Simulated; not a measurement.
**Geometry relaxation of NbSeS (part 1 of 2)**

The run: geometry relaxation of NbSeS (slab, 6 atoms in the cell). Method and program: DFT PBE+D3(BJ), scalar-relativistic, plane waves, PAW, no spin polarisation.

The input holds or restrains some coordinates.

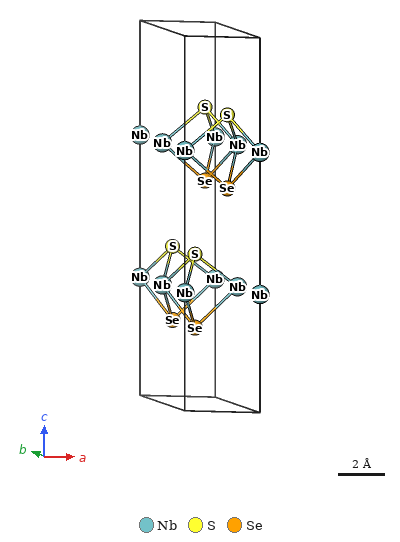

**Figure 1.** The structure as given in the input (ball-and-stick view of the 1 × 2 repeat of the cell, with the vacuum cut short, seen slightly off an axis). Near neighbours in the crystal (not all of them lie inside the picture): Nb has 3 S at 2.46 to 2.47 Å and 3 Se at 2.60 to 2.61 Å; S has 3 Nb at 2.46 to 2.47 Å; Se has 3 Nb at 2.60 to 2.61 Å.

### Input
```yaml
crystal:
  lattice:
    - [3.377369002, 0.0, 0.0]
    - [-1.688684501, 2.9248873537, 0.0]
    - [0.0, 0.0, 23.9854216908]
  atoms:
    - { symbol: Nb, position: [0.0, 0.0, 0.2601451303] }
    - { symbol: S, position: [0.3333333333, 0.6666666667, 0.322646529] }
    - { symbol: Se, position: [0.3333333333, 0.6666666667, 0.1876139623] }
    - { symbol: Nb, position: [1.0, 2.0, 0.5212359407] }
    - { symbol: S, position: [0.6666666667, 1.3333333333, 0.5843590215] }
    - { symbol: Se, position: [0.6666666667, 1.3333333333, 0.4493045389] }
basis:
  ecutwfc: 420
kpoints:
  mp_grid: { grid: [12, 12, 1] }
hamiltonian:
  xc: pbe
  dispersion: d3bj
scf:
  occupations: { method: gaussian, width: 0.1 }
output:
  forces: true
  eigenvalues: true
  write_density: true
  write_potential: true
  elf: true
  volumetric_format: npy
relax:
  adjacent_minimum: "off"
  f_tol: 0.003
  max_steps: 20
  constraints: [{ site: 2 }, { sites: [0, 1, 3, 4, 5], fix: xy }]
efield:
  axis: 3
  dipole_correction: true
  ramp_width: 0.04
```

Hardware: 1 thread of Arm Neoverse V1, 24 GiB of memory available, shared host.

Run as:
```bash
dft run input.yaml --threads 1 --pin off --max-ram 3072MiB --backend cpu --events-out ev --progress --plain --runs-dir out
```

### What the program printed
```
Engine: dft, aarch64-unknown-linux-gnu
Pseudopotentials: kind: paw
Pseudopotential: Nb, paw, valence charge 13, recommended cutoff 420 eV (normal), Nb.paw
Pseudopotential: S, paw, valence charge 6, recommended cutoff 420 eV (normal), S.paw
Pseudopotential: Se, paw, valence charge 16, recommended cutoff 420 eV (normal), Se.paw
Functional definition: PBE
  parameter kappa = 0.804
  parameter beta = 0.06672455060314922
  exchange = pbe_x(kappa = kappa, mu = beta*pi^2/3)
  correlation = pbe_c(beta = beta)
Crystal: 6 atoms, lattice volume = 236.938 Å³
Basis set: ecut = 420 eV, 4677 PW (Γ), exchange–correlation on 48×48×324 points (8 copies of the dense FFT grid, shifted against one another)
Bands: 42, of which v1, the nominal top of the filled ones, is band 35 counted from 1 (34 counted from 0)
Symmetry: 6 space group operations
Space group: P3m1 (ITA 156), of the structure as read, at distance tolerance 6.2e-5 Å
k-points: 19 of 144 (time reversal used)
Non-local potential: Nb, projectors of the file, l = 0: 3, l = 1: 2, l = 2: 2, l = 3: 1
Non-local potential: S, projectors of the file, l = 0: 2, l = 1: 2, l = 2: 2
Non-local potential: Se, projectors of the file, l = 0: 2, l = 1: 2, l = 2: 3, l = 3: 1
PAW form: soft (Blöchl's): semilocal exchange-correlation on the pseudo side does not see the compensation charge
PAW one-centre angular grid: Nb, 590 points (default); XC on 64 Gauss nodes
PAW one-centre angular grid: S, 110 points (default); XC on 64 Gauss nodes
PAW one-centre angular grid: Se, 590 points (default); XC on 64 Gauss nodes
Initial density: superposition of atomic densities (neutral atoms: chi_scale 0, normalization atom), corrected by the library's trained network
Initial wavefunctions: pseudopotential atomic-orbital guess
Functional: x = pbe(κ = 0.804, μ = 0.2195149727645171), c = pbe(β = 0.06672455060314922)
SCF iter   1: F=—  HF=-21855.089721 eV  |F-HF|=—  |Δ(HF+E_count)|=         —  Δρ=1.41e-2  dr2=1.55e1  ethr=1.77e-3  p=-0.073 e·Å  D=-5.56e-2 V/Å  ΔV_dip=1.33 eV  dr2_dipole=8.76e0  V_vac-E_F(+/−)=5.84/4.51 eV  ⟨swp⟩=8.2  Hψ=3349  notcnv=0
efield: sawtooth ramp at fractional position 0.8660 (placed from the atoms, in the widest stretch of the axis that holds none; the zero of the levels goes with the place), width 0.0400; the density the first Hamiltonian is built on has a dipole p = -0.073 e·Å; the dipole correction subtracts the counter field D = -5.56e-2 V/Å, which shifts the + side's vacuum level by +1.33 eV against the − side's; the planar-averaged density in the ramp window peaks in size at 4.9e-5 e/Å³
preconditioner: auto → LDOS  [metal: Δε(μ)=0.041 eV  Ē_g=7.635 eV  σ=0.100 eV  W_gap=0.22  n_scr=46 (ndim 8)  ℏωp=14.1 eV  f_vac=0.474  D(μ)=4.62/eV (n_scr^D=14)  β→1.0]
SCF iter   2: F=—  HF=-21855.019896 eV  |F-HF|=—  |Δ(HF+E_count)|=   6.98e-2  Δρ=9.33e-3  dr2=5.19e0  ethr=1.77e-3  p=0.055 e·Å  D=4.20e-2 V/Å  ΔV_dip=-1.01 eV  dr2_dipole=3.36e0  V_vac-E_F(+/−)=5.74/6.75 eV  ⟨swp⟩=2.8  Hψ=1167  notcnv=0  defer=30
SCF iter   3: F=—  HF=-21854.876661 eV  |F-HF|=—  |Δ(HF+E_count)|=   1.43e-1  Δρ=2.51e-3  dr2=3.07e-1  ethr=1.77e-3  p=0.004 e·Å  D=3.15e-3 V/Å  ΔV_dip=-0.08 eV  dr2_dipole=1.99e-1  V_vac-E_F(+/−)=5.81/5.89 eV  ⟨swp⟩=2.2  Hψ=1065  notcnv=0  defer=30
SCF iter   4: F=—  HF=-21854.869530 eV  |F-HF|=—  |Δ(HF+E_count)|=   7.13e-3  Δρ=5.79e-4  dr2=2.76e-3  ethr=4.38e-4  p=-0.013 e·Å  D=-9.74e-3 V/Å  ΔV_dip=0.23 eV  dr2_dipole=1.22e-4  V_vac-E_F(+/−)=5.85/5.62 eV  ⟨swp⟩=1.2  Hψ=942  notcnv=0  defer=27
SCF iter   5: F=—  HF=-21854.869698 eV  |F-HF|=—  |Δ(HF+E_count)|=   1.68e-4  Δρ=2.42e-4  dr2=1.96e-4  ethr=3.94e-6  p=-0.013 e·Å  D=-1.03e-2 V/Å  ΔV_dip=0.25 eV  dr2_dipole=4.78e-6  V_vac-E_F(+/−)=5.86/5.61 eV  ⟨swp⟩=2.0  Hψ=999  notcnv=0  defer=27
SCF iter   6: F=—  HF=-21854.869698 eV  |F-HF|=—  |Δ(HF+E_count)|=   2.81e-8  Δρ=1.68e-4  dr2=3.55e-4  ethr=2.80e-7  p=-0.013 e·Å  D=-1.01e-2 V/Å  ΔV_dip=0.24 eV  dr2_dipole=6.31e-5  V_vac-E_F(+/−)=5.87/5.63 eV  ⟨swp⟩=2.4  Hψ=1477  notcnv=0  defer=27
SCF iter   7: F=—  HF=-21854.869672 eV  |F-HF|=—  |Δ(HF+E_count)|=   2.63e-5  Δρ=3.24e-5  dr2=4.97e-6  ethr=2.80e-7  p=-0.014 e·Å  D=-1.04e-2 V/Å  ΔV_dip=0.25 eV  dr2_dipole=5.11e-8  V_vac-E_F(+/−)=5.87/5.62 eV  ⟨swp⟩=2.3  Hψ=1168  notcnv=0  defer=27
SCF iter   8: F=—  HF=-21854.869672 eV  |F-HF|=—  |Δ(HF+E_count)|=   4.24e-7  Δρ=1.26e-5  dr2=8.74e-7  ethr=7.10e-9  p=-0.014 e·Å  D=-1.04e-2 V/Å  ΔV_dip=0.25 eV  dr2_dipole=3.78e-7  V_vac-E_F(+/−)=5.87/5.62 eV  ⟨swp⟩=2.6  Hψ=1348  notcnv=0  defer=27
SCF iter   9: F=-21854.869672 eV  HF=-21854.869672 eV  |F-HF|=1.30e-7  |Δ(HF+E_count)|=   9.82e-8  Δρ=3.84e-6  dr2=1.51e-7  ethr=3.21e-10  p=-0.014 e·Å  D=-1.04e-2 V/Å  ΔV_dip=0.25 eV  dr2_dipole=4.81e-8  V_vac-E_F(+/−)=5.87/5.62 eV  ⟨swp⟩=17.8  Hψ=6447  notcnv=0
SCF 1 converged in 9 iterations: F = -21854.869672 eV  dr2 = 1.51e-7
  greatest PAW one-centre occupation: 1.000 electrons in one spin orbital (limit 2), on the Se atom at site 5 (counted from 0), in its partial waves of l = 2
relax step   1: F+E_penalty+E_count = -21854.86967211 eV  Δ(F+E_penalty+E_count) = +0.000e0 eV  max|allowed force component| = 1.220e-1 eV/Å  Δτ_max = 0.0000 Å  (9 SCF iters, dr2 threshold 2.25e-7 eV, accepted)
Initial density: handed on by an earlier stage of this run
Initial wavefunctions: those handed on with the density
iter 1 solved again at ethr=3.44e-4 eV; its pass at ethr=3.10e-3 eV (dr2=2.41e-1 eV) is discarded
SCF iter   1: F=—  HF=-21854.921824 eV  |F-HF|=—  |Δ(HF+E_count)|=         —  Δρ=1.00e-2  dr2=2.37e-1  ethr=3.44e-4  p=-0.014 e·Å  D=-1.04e-2 V/Å  ΔV_dip=0.25 eV  dr2_dipole=3.01e-2  V_vac-E_F(+/−)=5.83/5.58 eV  ⟨swp⟩=1.7  Hψ=3165  notcnv=0  defer=36
efield: sawtooth ramp at fractional position 0.8660 (handed on by an earlier solve), width 0.0400; the density the first Hamiltonian is built on has a dipole p = -0.014 e·Å; the dipole correction subtracts the counter field D = -1.04e-2 V/Å, which shifts the + side's vacuum level by +0.25 eV against the − side's; the planar-averaged density in the ramp window peaks in size at 4.4e-6 e/Å³
preconditioner: auto → LDOS  [metal: Δε(μ)=0.034 eV  Ē_g=7.599 eV  σ=0.100 eV  W_gap=0.19  n_scr=46 (ndim 8)  ℏωp=14.1 eV  f_vac=0.482  D(μ)=5.45/eV (n_scr^D=14)  β→1.0]
SCF iter   2: F=—  HF=-21854.898058 eV  |F-HF|=—  |Δ(HF+E_count)|=   2.38e-2  Δρ=3.61e-3  dr2=4.20e-2  ethr=3.38e-4  p=-0.012 e·Å  D=-9.17e-3 V/Å  ΔV_dip=0.22 eV  dr2_dipole=5.25e-4  V_vac-E_F(+/−)=5.83/5.61 eV  ⟨swp⟩=2.7  Hψ=1307  notcnv=0  defer=36
SCF iter   3: F=—  HF=-21854.887452 eV  |F-HF|=—  |Δ(HF+E_count)|=   1.06e-2  Δρ=1.41e-3  dr2=6.83e-3  ethr=6.00e-5  p=-0.016 e·Å  D=-1.19e-2 V/Å  ΔV_dip=0.29 eV  dr2_dipole=3.08e-4  V_vac-E_F(+/−)=5.89/5.60 eV  ⟨swp⟩=2.5  Hψ=1309  notcnv=0  defer=36
SCF iter   4: F=—  HF=-21854.885224 eV  |F-HF|=—  |Δ(HF+E_count)|=   2.23e-3  Δρ=2.88e-4  dr2=2.38e-4  ethr=9.75e-6  p=-0.014 e·Å  D=-1.09e-2 V/Å  ΔV_dip=0.26 eV  dr2_dipole=2.57e-5  V_vac-E_F(+/−)=5.86/5.60 eV  ⟨swp⟩=2.2  Hψ=1219  notcnv=0  defer=35
SCF iter   5: F=—  HF=-21854.885088 eV  |F-HF|=—  |Δ(HF+E_count)|=   1.36e-4  Δρ=8.93e-5  dr2=9.81e-5  ethr=3.40e-7  p=-0.014 e·Å  D=-1.08e-2 V/Å  ΔV_dip=0.26 eV  dr2_dipole=3.04e-5  V_vac-E_F(+/−)=5.86/5.60 eV  ⟨swp⟩=2.4  Hψ=1441  notcnv=0  defer=38
SCF iter   6: F=—  HF=-21854.885084 eV  |F-HF|=—  |Δ(HF+E_count)|=   3.71e-6  Δρ=2.97e-5  dr2=7.34e-6  ethr=1.40e-7  p=-0.014 e·Å  D=-1.07e-2 V/Å  ΔV_dip=0.26 eV  dr2_dipole=3.52e-6  V_vac-E_F(+/−)=5.86/5.60 eV  ⟨swp⟩=2.0  Hψ=979  notcnv=0  defer=38
SCF iter   7: F=-21854.885085 eV  HF=-21854.885085 eV  |F-HF|=1.53e-7  |Δ(HF+E_count)|=   1.11e-6  Δρ=1.08e-5  dr2=4.27e-7  ethr=1.33e-9  p=-0.014 e·Å  D=-1.06e-2 V/Å  ΔV_dip=0.26 eV  dr2_dipole=1.05e-8  V_vac-E_F(+/−)=5.86/5.60 eV  ⟨swp⟩=18.2  Hψ=7816  notcnv=0
SCF 2 converged in 7 iterations: F = -21854.885085 eV  dr2 = 4.27e-7
relax step   2: F+E_penalty+E_count = -21854.88508516 eV  Δ(F+E_penalty+E_count) = -1.541e-2 eV  max|allowed force component| = 1.687e-1 eV/Å  Δτ_max = 0.1948 Å  (7 SCF iters, dr2 threshold 9.30e-7 eV, accepted)
SCF iter   1: F=—  HF=-21854.905002 eV  |F-HF|=—  |Δ(HF+E_count)|=         —  Δρ=5.59e-3  dr2=1.08e-1  ethr=9.80e-4  p=-0.014 e·Å  D=-1.06e-2 V/Å  ΔV_dip=0.26 eV  dr2_dipole=3.10e-2  V_vac-E_F(+/−)=5.86/5.61 eV  ⟨swp⟩=4.3  Hψ=1802  notcnv=0  defer=37
efield: sawtooth ramp at fractional position 0.8660 (handed on by an earlier solve), width 0.0400; the density the first Hamiltonian is built on has a dipole p = -0.014 e·Å; the dipole correction subtracts the counter field D = -1.06e-2 V/Å, which shifts the + side's vacuum level by +0.26 eV against the − side's; the planar-averaged density in the ramp window peaks in size at 9.9e-6 e/Å³
preconditioner: auto → LDOS  [metal: Δε(μ)=0.033 eV  Ē_g=7.617 eV  σ=0.100 eV  W_gap=0.18  n_scr=46 (ndim 8)  ℏωp=14.1 eV  f_vac=0.486  D(μ)=5.28/eV (n_scr^D=14)  β→1.0]
SCF iter   2: F=—  HF=-21854.895836 eV  |F-HF|=—  |Δ(HF+E_count)|=   9.17e-3  Δρ=2.00e-3  dr2=1.98e-2  ethr=1.54e-4  p=-0.011 e·Å  D=-8.66e-3 V/Å  ΔV_dip=0.21 eV  dr2_dipole=3.74e-3  V_vac-E_F(+/−)=5.84/5.63 eV  ⟨swp⟩=2.1  Hψ=1480  notcnv=0  defer=36
SCF iter   3: F=—  HF=-21854.892694 eV  |F-HF|=—  |Δ(HF+E_count)|=   3.14e-3  Δρ=7.00e-4  dr2=1.81e-3  ethr=2.82e-5  p=-0.014 e·Å  D=-1.10e-2 V/Å  ΔV_dip=0.26 eV  dr2_dipole=3.55e-6  V_vac-E_F(+/−)=5.88/5.61 eV  ⟨swp⟩=2.1  Hψ=1235  notcnv=0  defer=36
SCF iter   4: F=—  HF=-21854.892116 eV  |F-HF|=—  |Δ(HF+E_count)|=   5.78e-4  Δρ=1.57e-4  dr2=1.43e-4  ethr=2.58e-6  p=-0.014 e·Å  D=-1.03e-2 V/Å  ΔV_dip=0.25 eV  dr2_dipole=1.27e-5  V_vac-E_F(+/−)=5.87/5.62 eV  ⟨swp⟩=2.9  Hψ=1287  notcnv=0  defer=36
SCF iter   5: F=—  HF=-21854.892062 eV  |F-HF|=—  |Δ(HF+E_count)|=   5.39e-5  Δρ=6.18e-5  dr2=1.99e-5  ethr=2.04e-7  p=-0.014 e·Å  D=-1.07e-2 V/Å  ΔV_dip=0.26 eV  dr2_dipole=7.18e-6  V_vac-E_F(+/−)=5.87/5.62 eV  ⟨swp⟩=2.1  Hψ=1070  notcnv=0  defer=36
SCF iter   6: F=—  HF=-21854.892061 eV  |F-HF|=—  |Δ(HF+E_count)|=   1.57e-6  Δρ=2.13e-5  dr2=4.13e-6  ethr=2.84e-8  p=-0.014 e·Å  D=-1.06e-2 V/Å  ΔV_dip=0.25 eV  dr2_dipole=1.70e-6  V_vac-E_F(+/−)=5.87/5.62 eV  ⟨swp⟩=2.0  Hψ=1059  notcnv=0  defer=36
SCF iter   7: F=-21854.892060 eV  HF=-21854.892061 eV  |F-HF|=9.02e-7  |Δ(HF+E_count)|=   5.37e-7  Δρ=9.25e-6  dr2=1.09e-6  ethr=2.54e-9  p=-0.014 e·Å  D=-1.06e-2 V/Å  ΔV_dip=0.25 eV  dr2_dipole=9.36e-9  V_vac-E_F(+/−)=5.87/5.62 eV  ⟨swp⟩=18.3  Hψ=7836  notcnv=0
SCF 3 converged in 7 iterations: F = -21854.892060 eV  dr2 = 1.09e-6
relax step   3: F+E_penalty+E_count = -21854.89206046 eV  Δ(F+E_penalty+E_count) = -6.975e-3 eV  max|allowed force component| = 9.070e-2 eV/Å  Δτ_max = 0.1037 Å  (7 SCF iters, dr2 threshold 1.78e-6 eV, accepted)
SCF iter   1: F=—  HF=-21854.893390 eV  |F-HF|=—  |Δ(HF+E_count)|=         —  Δρ=9.17e-4  dr2=2.07e-3  ethr=3.72e-5  p=-0.014 e·Å  D=-1.06e-2 V/Å  ΔV_dip=0.25 eV  dr2_dipole=2.63e-4  V_vac-E_F(+/−)=5.88/5.62 eV  ⟨swp⟩=2.0  Hψ=1510  notcnv=0  defer=35
efield: sawtooth ramp at fractional position 0.8660 (handed on by an earlier solve), width 0.0400; the density the first Hamiltonian is built on has a dipole p = -0.014 e·Å; the dipole correction subtracts the counter field D = -1.06e-2 V/Å, which shifts the + side's vacuum level by +0.25 eV against the − side's; the planar-averaged density in the ramp window peaks in size at 9.7e-6 e/Å³
preconditioner: auto → LDOS  [metal: Δε(μ)=0.034 eV  Ē_g=7.629 eV  σ=0.100 eV  W_gap=0.19  n_scr=46 (ndim 8)  ℏωp=14.1 eV  f_vac=0.486  D(μ)=5.21/eV (n_scr^D=14)  β→1.0]
SCF iter   2: F=—  HF=-21854.893045 eV  |F-HF|=—  |Δ(HF+E_count)|=   3.45e-4  Δρ=3.28e-4  dr2=3.40e-4  ethr=2.95e-6  p=-0.014 e·Å  D=-1.06e-2 V/Å  ΔV_dip=0.25 eV  dr2_dipole=2.88e-5  V_vac-E_F(+/−)=5.88/5.63 eV  ⟨swp⟩=2.1  Hψ=1387  notcnv=0  defer=35
SCF iter   3: F=—  HF=-21854.892985 eV  |F-HF|=—  |Δ(HF+E_count)|=   6.00e-5  Δρ=1.12e-4  dr2=4.29e-5  ethr=4.86e-7  p=-0.014 e·Å  D=-1.09e-2 V/Å  ΔV_dip=0.26 eV  dr2_dipole=4.34e-6  V_vac-E_F(+/−)=5.89/5.62 eV  ⟨swp⟩=2.2  Hψ=1205  notcnv=0  defer=35
SCF iter   4: F=—  HF=-21854.892972 eV  |F-HF|=—  |Δ(HF+E_count)|=   1.26e-5  Δρ=2.68e-5  dr2=4.38e-6  ethr=6.12e-8  p=-0.014 e·Å  D=-1.08e-2 V/Å  ΔV_dip=0.26 eV  dr2_dipole=3.63e-7  V_vac-E_F(+/−)=5.88/5.63 eV  ⟨swp⟩=2.5  Hψ=1247  notcnv=0  defer=35
SCF iter   5: F=-21854.892971 eV  HF=-21854.892972 eV  |F-HF|=1.26e-6  |Δ(HF+E_count)|=   9.93e-8  Δρ=1.05e-5  dr2=1.04e-6  ethr=3.40e-9  p=-0.014 e·Å  D=-1.09e-2 V/Å  ΔV_dip=0.26 eV  dr2_dipole=5.86e-7  V_vac-E_F(+/−)=5.89/5.62 eV  ⟨swp⟩=17.8  Hψ=7855  notcnv=0
SCF 4 converged in 5 iterations: F = -21854.892971 eV  dr2 = 1.04e-6
relax step   4: F+E_penalty+E_count = -21854.89297117 eV  Δ(F+E_penalty+E_count) = -9.107e-4 eV  max|allowed force component| = 1.129e-2 eV/Å  Δτ_max = 0.0166 Å  (5 SCF iters, dr2 threshold 2.38e-6 eV, accepted)
SCF iter   1: F=—  HF=-21854.893090 eV  |F-HF|=—  |Δ(HF+E_count)|=         —  Δρ=2.73e-4  dr2=2.42e-4  ethr=3.15e-6  p=-0.014 e·Å  D=-1.09e-2 V/Å  ΔV_dip=0.26 eV  dr2_dipole=7.17e-5  V_vac-E_F(+/−)=5.89/5.62 eV  ⟨swp⟩=2.0  Hψ=1412  notcnv=0  defer=4
efield: sawtooth ramp at fractional position 0.8660 (handed on by an earlier solve), width 0.0400; the density the first Hamiltonian is built on has a dipole p = -0.014 e·Å; the dipole correction subtracts the counter field D = -1.09e-2 V/Å, which shifts the + side's vacuum level by +0.26 eV against the − side's; the planar-averaged density in the ramp window peaks in size at 9.3e-6 e/Å³
preconditioner: auto → LDOS  [metal: Δε(μ)=0.035 eV  Ē_g=7.633 eV  σ=0.100 eV  W_gap=0.19  n_scr=46 (ndim 8)  ℏωp=14.1 eV  f_vac=0.486  D(μ)=5.20/eV (n_scr^D=14)  β→1.0]
SCF iter   2: F=—  HF=-21854.893063 eV  |F-HF|=—  |Δ(HF+E_count)|=   2.68e-5  Δρ=9.77e-5  dr2=3.13e-5  ethr=3.46e-7  p=-0.014 e·Å  D=-1.06e-2 V/Å  ΔV_dip=0.25 eV  dr2_dipole=2.43e-6  V_vac-E_F(+/−)=5.88/5.63 eV  ⟨swp⟩=2.1  Hψ=1382  notcnv=0  defer=4
SCF iter   3: F=—  HF=-21854.892992 eV  |F-HF|=—  |Δ(HF+E_count)|=   7.13e-5  Δρ=3.86e-5  dr2=5.34e-6  ethr=4.47e-8  p=-0.014 e·Å  D=-1.08e-2 V/Å  ΔV_dip=0.26 eV  dr2_dipole=4.28e-7  V_vac-E_F(+/−)=5.88/5.63 eV  ⟨swp⟩=2.4  Hψ=1227  notcnv=0  defer=4
SCF iter   4: F=—  HF=-21854.892991 eV  |F-HF|=—  |Δ(HF+E_count)|=   7.87e-7  Δρ=7.85e-6  dr2=2.66e-7  ethr=7.63e-9  p=-0.014 e·Å  D=-1.08e-2 V/Å  ΔV_dip=0.26 eV  dr2_dipole=1.19e-8  V_vac-E_F(+/−)=5.88/5.63 eV  ⟨swp⟩=2.2  Hψ=1216  notcnv=0  defer=4
SCF iter   5: F=—  HF=-21854.892991 eV  |F-HF|=—  |Δ(HF+E_count)|=   5.96e-8  Δρ=2.94e-6  dr2=5.82e-8  ethr=3.80e-10  p=-0.014 e·Å  D=-1.08e-2 V/Å  ΔV_dip=0.26 eV  dr2_dipole=2.61e-8  V_vac-E_F(+/−)=5.88/5.63 eV  ⟨swp⟩=2.1  Hψ=1218  notcnv=0  defer=4
SCF iter   6: F=-21854.892991 eV  HF=-21854.892991 eV  |F-HF|=5.44e-9  |Δ(HF+E_count)|=   1.30e-8  Δρ=1.13e-6  dr2=5.84e-9  ethr=1.29e-11  p=-0.014 e·Å  D=-1.08e-2 V/Å  ΔV_dip=0.26 eV  dr2_dipole=1.17e-9  V_vac-E_F(+/−)=5.88/5.63 eV  ⟨swp⟩=12.9  Hψ=5959  notcnv=0
SCF 5 converged in 6 iterations: F = -21854.892991 eV  dr2 = 5.84e-9
relax step   5: F+E_penalty+E_count = -21854.89299144 eV  Δ(F+E_penalty+E_count) = -2.027e-5 eV  max|allowed force component| = 3.769e-4 eV/Å  Δτ_max = 0.0054 Å  (6 SCF iters, accepted)
SCF iter   1: F=—  HF=-21854.893059 eV  |F-HF|=—  |Δ(HF+E_count)|=         —  Δρ=7.78e-5  dr2=1.25e-5  ethr=2.68e-7  p=-0.014 e·Å  D=-1.08e-2 V/Å  ΔV_dip=0.26 eV  dr2_dipole=1.13e-6  V_vac-E_F(+/−)=5.88/5.63 eV  ⟨swp⟩=2.0  Hψ=1405  notcnv=0
efield: sawtooth ramp at fractional position 0.8660 (handed on by an earlier solve), width 0.0400; the density the first Hamiltonian is built on has a dipole p = -0.014 e·Å; the dipole correction subtracts the counter field D = -1.08e-2 V/Å, which shifts the + side's vacuum level by +0.26 eV against the − side's; the planar-averaged density in the ramp window peaks in size at 9.3e-6 e/Å³
preconditioner: auto → LDOS  [metal: Δε(μ)=0.035 eV  Ē_g=7.633 eV  σ=0.100 eV  W_gap=0.20  n_scr=46 (ndim 8)  ℏωp=14.1 eV  f_vac=0.486  D(μ)=5.20/eV (n_scr^D=14)  β→1.0]
SCF iter   2: F=—  HF=-21854.892994 eV  |F-HF|=—  |Δ(HF+E_count)|=   6.50e-5  Δρ=2.75e-5  dr2=2.29e-6  ethr=1.78e-8  p=-0.014 e·Å  D=-1.07e-2 V/Å  ΔV_dip=0.26 eV  dr2_dipole=8.01e-8  V_vac-E_F(+/−)=5.88/5.63 eV  ⟨swp⟩=2.6  Hψ=1408  notcnv=0
SCF iter   3: F=—  HF=-21854.892992 eV  |F-HF|=—  |Δ(HF+E_count)|=   1.59e-6  Δρ=9.52e-6  dr2=3.06e-7  ethr=3.27e-9  p=-0.014 e·Å  D=-1.08e-2 V/Å  ΔV_dip=0.26 eV  dr2_dipole=6.94e-9  V_vac-E_F(+/−)=5.88/5.63 eV  ⟨swp⟩=2.3  Hψ=1212  notcnv=0
SCF iter   4: F=—  HF=-21854.892992 eV  |F-HF|=—  |Δ(HF+E_count)|=   8.26e-8  Δρ=1.87e-6  dr2=1.35e-8  ethr=4.37e-10  p=-0.014 e·Å  D=-1.08e-2 V/Å  ΔV_dip=0.26 eV  dr2_dipole=4.29e-10  V_vac-E_F(+/−)=5.88/5.63 eV  ⟨swp⟩=2.2  Hψ=1216  notcnv=0
SCF iter   5: F=-21854.892992 eV  HF=-21854.892992 eV  |F-HF|=1.46e-11  |Δ(HF+E_count)|=   1.18e-8  Δρ=6.63e-7  dr2=3.08e-9  ethr=1.29e-11  p=-0.014 e·Å  D=-1.08e-2 V/Å  ΔV_dip=0.26 eV  dr2_dipole=1.19e-9  V_vac-E_F(+/−)=5.88/5.63 eV  ⟨swp⟩=12.4  Hψ=5597  notcnv=0
SCF 6 converged in 5 iterations: F = -21854.892992 eV  dr2 = 3.08e-9
relax step   6: F+E_penalty+E_count = -21854.89299207 eV  Δ(F+E_penalty+E_count) = -6.341e-7 eV  max|allowed force component| = 1.142e-4 eV/Å  Δτ_max = 0.0014 Å  (5 SCF iters, accepted)
```

Timing: the PBE+D3(BJ) relaxation behind this (6 atoms in its input) took 1.8 min of wall time on one thread of Arm Neoverse V1. The machine was shared, so the time is rough. The program was a development build.
